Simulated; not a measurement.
**Hf3Zn: from a guess to a relaxed structure**

Aim: relax a trial structure of Hf3Zn and see where it ends.

Method: DFT PBE, scalar-relativistic, plane waves, PAW.

## Step 1: The starting structure

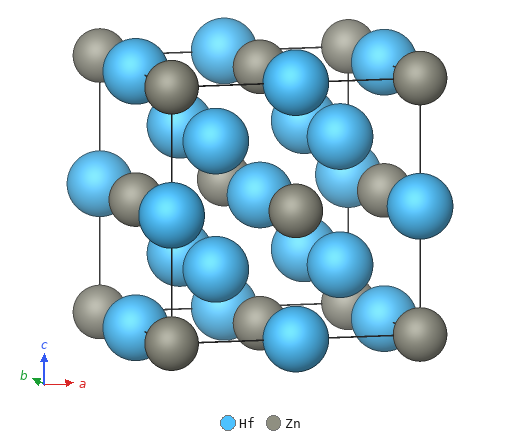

Start, viewed slightly off an axis; hafnium blue, zinc grey. Atoms on the faces are drawn again on the opposite ones. The cell drawn here is the conventional one.

Coordinates:

```cif
data_structure
_symmetry_space_group_name_H-M 'P 1'
_symmetry_Int_Tables_number 1
_cell_length_a 4.8006
_cell_length_b 4.8006
_cell_length_c 4.8006
_cell_angle_alpha 60.000
_cell_angle_beta 60.000
_cell_angle_gamma 60.000
_cell_volume 78.23
loop_
_atom_site_label
_atom_site_type_symbol
_atom_site_fract_x
_atom_site_fract_y
_atom_site_fract_z
_atom_site_occupancy
Hf1 Hf 0.25000 0.25000 0.25000 1
Hf2 Hf 0.75000 0.75000 0.75000 1
Hf3 Hf 0.50000 0.50000 0.50000 1
Zn1 Zn 0.00000 0.00000 0.00000 1
```

The cell is invented: species swapped into a database cell of YCd3 (Fm-3m, No. 225), with Zn on the Y sites and Hf on the Cd sites. The dimensions are guesses.

## Step 2: The guess as it stands, on a coarse mesh

input.yaml reads:

```yaml
crystal:
  lattice:
    - [0.0, 3.39450158, 3.39450158]
    - [3.39450158, 0.0, 3.39450158]
    - [3.39450158, 3.39450158, 0.0]
  atoms:
    - { symbol: Hf, position: [0.25, 0.25, 0.25] }
    - { symbol: Hf, position: [0.75, 0.75, 0.75] }
    - { symbol: Hf, position: [0.5, 0.5, 0.5] }
    - { symbol: Zn, position: [0.0, 0.0, 0.0] }
basis:
  ecutwfc: 420
kpoints:
  mp_grid: { grid: [4, 4, 4] }
hamiltonian:
  xc: pbe
scf:
  occupations: { method: gaussian, width: 0.1 }
  lower_state_search: "off"
output:
  forces: true
  stress: true
  eigenvalues: true
```

Run with:

```bash
dft run input.yaml --threads 1 --pin off --max-ram 2048MiB --backend cpu --events-out ev --progress --plain --runs-dir out
```

Standard output, cut to the lines that bear on the results:

```text
[...]
SCF converged after 8 iterations
Free energy (F): -50482.538890 eV
[...]
E sigma→0 (E₀):  -50482.520977 eV
Entropy (-TS):   -0.035827 eV (-8.957 meV/atom)
Fermi energy:    19.034398 eV
[...]
--- Forces (eV/Å), atoms counted from 1 ---
  atom   1  Hf     0.00000000    -0.00000000     0.00000000
  atom   2  Hf     0.00000000     0.00000000    -0.00000000
  atom   3  Hf     0.00000000    -0.00000000    -0.00000000
  atom   4  Zn    -0.00000000    -0.00000000    -0.00000000
[...]
--- Stress (GPa, compression-positive) ---
        2.796475      -0.000000      -0.000000
       -0.000000       2.796475      -0.000000
       -0.000000      -0.000000       2.796475
  P = ⅓ Tr σ = 2.7965 GPa (27.965 kbar)
--- Band table (eV; the first three rows and the last of 8) ---
[...]
```

It took 1.4 s on 1 thread of Intel Xeon 6975P-C (Granite Rapids), shared host; peak memory 0.42 GiB.

The probe gives pressure 2.8 GPa, largest force 0.00 eV/Å, gap on this mesh none (metal). The coarse relaxation is skipped.

(Continued in part 2 of 2.)
